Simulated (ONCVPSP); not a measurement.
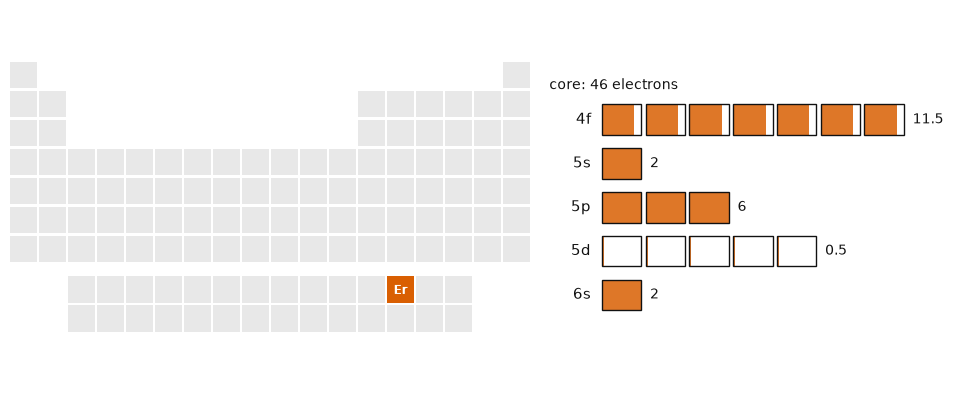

**Figure 1.** Left, the place of erbium in the periodic table; right, the valence shells of the reference configuration: a box for each of the 2l + 1 orbitals, shaded by the share of the shell that is filled, with the electron count at the right. The shells are those of the unaltered input.

**Pseudopotential generation for Er**

Erbium (Er, Z = 68), core [Kr] 4d10, reference valence 4f11.5 5s2 5p6 5d0.5 6s2, valence charge 22. (This line and the method describe the unaltered input from which the odd one was made.) Level asked for: ONCV potential, PBE, fully relativistic, made with ONCVPSP 4.0.1.

### Input file
```
# ATOM AND REFERENCE CONFIGURATION
# atsym  z   nc   nv     iexc    psfile
  Er 68.00    9    5        4      upf
#
#   n    l    f
    1    0    2.00
    2    0    2.00
    2    1    6.00
    3    0    2.00
    3    1    6.00
    3    2   10.00
    4    0    2.00
    4    1    6.00
    4    2   10.00
    4    3   11.50
    5    0    2.00
    5    1    6.00
    5    2    0.50
    6    0    2.00
#
# PSEUDOPOTENTIAL AND OPTIMIZATION
# lmax
    3
#
#   l,   rc,      ep,       ncon, nbas, qcut
    0    2.25    0.00    4   11    6.50
    1    1.40    0.00    3    6    5.60
    2    3.55    0.00    4    8    3.90
    3    0.80    0.00    3    7   23.90
#
# LOCAL POTENTIAL
# lloc, lpopt,  rc(5),   dvloc0
    4    5    0.55    1.00
#
# VANDERBILT-KLEINMAN-BYLANDER PROJECTORs
# l, nproj, debl
    0    2    2.00
    1    2    1.30
    2    2    1.20
    3    1    1.40
#
# MODEL CORE CHARGE
# icmod, fcfact, rcfact
    3    1.75    1.35
#
# LOG DERIVATIVE ANALYSIS
# epsh1, epsh2, depsh
   -3.00    5.00    0.02
#
# OUTPUT GRID
# rlmax, drl
    6.00    0.01
#
# TEST CONFIGURATIONS
# ncnf
    4
# nvcnf
#   n    l    f
    5
    4    3   12.00
    5    0    2.00
    5    1    6.00
    5    2    0.00
    6    0    2.00
#
    5
    4    3   12.00
    5    0    2.00
    5    1    6.00
    5    2    0.00
    6    0    1.00
#
    5
    4    3   12.00
    5    0    2.00
    5    1    6.00
    5    2    0.00
    6    0    0.00
#
    5
    4    3   12.00
    5    0    2.00
    5    1    5.00
    5    2    0.00
    6    0    2.00
#
```

Hardware: 1 CPU thread, shared host.

Run as:
```bash
oncvpspr.x < Er.dat > Er.out
```

### Log (extracts)
```
ONCVPSP  (Optimized Norm-Conservinng Vanderbilt PSeudopotential)
relativistic version 4.0.1

ONCVPSP  (Optimized Norm-Conservinng Vanderbilt PSeudopotential)
relativistic version 4.0.1 03/01/2019

While it is not required under the terms of the GNU GPL, it is
suggested that you cite D. R. Hamann, Phys. Rev. B 88, 085117 (2013)
in any publication utilizing these pseudopotentials.

test_data: must have ncon+3 <= nbas <= ncon+5, l=   0
 for nproj=2
ERROR: test_data found   1 ERROR; stopping
```

### What the run reported

- outcome: refused by the program

### Diagnosis

One thing in this input was made wrong on purpose: nbas of l = 0 set to 11. The generator stopped with the message “test_data: must have ncon+3 <= nbas <= ncon+5, l= 0”. In words: the input breaks a rule of the program on the basis size: nbas must lie between ncon + 3 and ncon + 5.

Time and hardware: the ONCVPSP run behind this lasted 0.01 s of wall time on one thread (processor not recorded).
